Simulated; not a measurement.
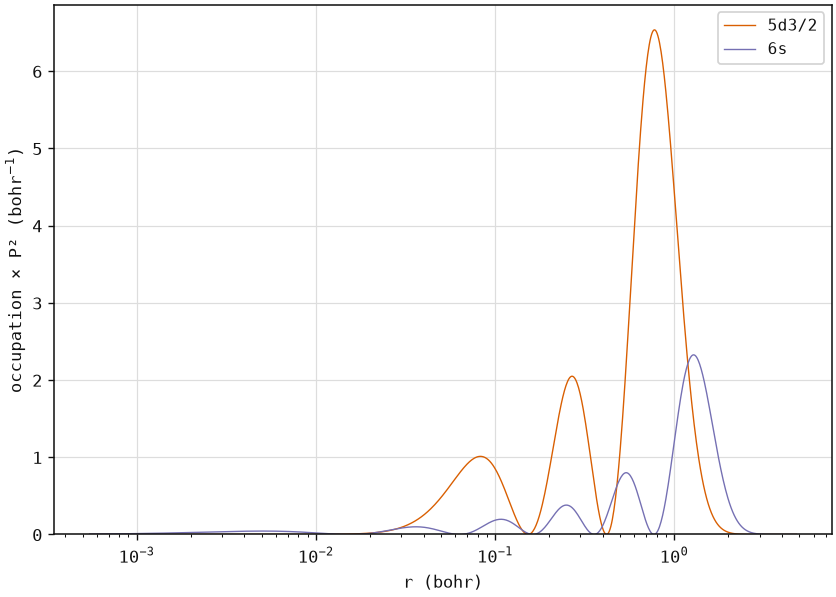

System: the U¹⁰⁺ ion, configuration [Xe] 4f14 5d10 6s2 6p2 (open shells shared over both j by 2j + 1). Level of theory: Dirac Kohn-Sham, PBE, spin-unpolarised, spherical densities, point nucleus. Computed with the in-house radial solver.

The plot shows the radial probability densities P² (large components) of 6s and 5d3/2, each times its occupation.

> Read the plot.

5d3/2: outer maximum at 0.777 bohr, ⟨r⟩ = 0.845 bohr, 2 nodes, eigenvalue −243.3 eV; 6s: outer maximum at 1.28 bohr, ⟨r⟩ = 1.33 bohr, 5 nodes, eigenvalue −173.8 eV.

Time and hardware: the run behind this took 0.35 s on one thread (processor not recorded).
